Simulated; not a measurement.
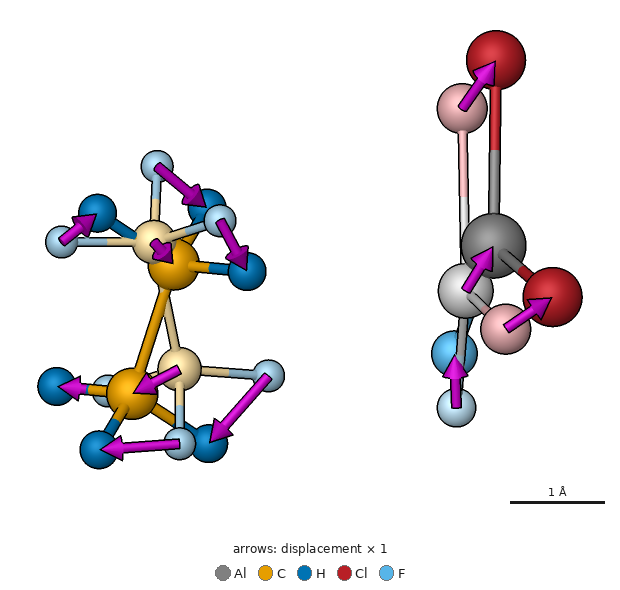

A relaxation of C₂H₆AlCl₂F. The starting structure is drawn faded, the final one solid; purple arrows show the displacements, at their true length. The two geometries are superimposed by the best rigid fit.

A ball-and-stick model, seen at a tilt.

The run was meant to prepare an end point of a later path (reaction) calculation, from a guessed geometry; whether the relaxed structure still is that end point isn't judged here.

These are results of an electronic-structure code, RHF/6-31G*, not measurements. Settings: no spin polarisation; force threshold 0.03 eV/Å; at most 50 steps.

Which element moves most?

Answer. Hydrogen: up to 0.97 Å, against 0.67 Å for chlorine.

What happened in the run?

Answer. The energy falls by 3.98 kcal/mol in 27 accepted moves (32 points after the start). The largest force component goes from 0.93 to 0.023 eV/Å. The line search rejected the trial steps at points 4, 9, 15, 22, 30 of the run, counted from 0. An H atom moves most after the best rigid fit: 0.97 Å. By element the largest moves are H 0.97 Å, Cl 0.67 Å, F 0.59 Å, Al 0.58 Å, C 0.57 Å. Near-neighbour distances that change, for instance: Al–H 2.345 → 3.741 Å, Al–F 1.660 → 1.624 Å, C–H 1.101 → 1.085 Å, C–C 1.533 → 1.528 Å. Among the angles between lasting bonds that change: C–C–H 115.1° → 111.1°, H–C–H 104.7° → 107.9°.

Limits of the set-up: Hartree-Fock leaves out electron correlation.

Time and hardware: the run behind this (12 atoms in its input) took 59 s of wall time on 2 threads of Arm Neoverse V2, with a peak memory of 0.27 GiB. The command was `dft run input.yaml --threads 2 --pin off --max-ram 3072MiB --backend cpu --events-out ev --progress --plain --runs-dir out`. The host was shared, and the program was a development build.
